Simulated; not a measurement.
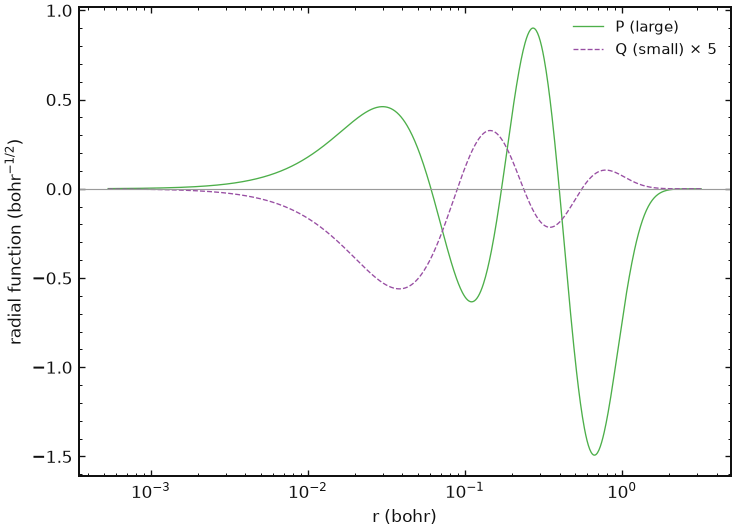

Pu²⁵⁺ (Z = 94, 69 electrons) in the configuration [Xe] 4f14 5d1 (5d3/2: 1). Level of theory: Dirac Kohn-Sham, PBE, spin-unpolarised, spherical densities, finite nucleus. Computed with the in-house radial solver.

```
Z 94
configuration [Xe] 4f14 5d1 6s0 6p0
relativity Dirac
functional pbe,pbe
spin unpolarised
j_filling energy
nucleus finite rms 5.8948 fm
c 137.035999084
```

The plot shows the large and small radial components of the 5p3/2 spinor.

Question: What does the plot show?

Answer: The spinor has κ = −2: the large component has l = 1 and 3 radial nodes (r = 0.0607, 0.171 and 0.399 bohr), the small one has l = 2. The small component carries 0.12 % of the norm; ⟨r⟩ = 0.682 bohr and the eigenvalue is −760.6 eV.

Timing: the run behind this needed 0.11 s of wall time on one thread (processor not recorded).
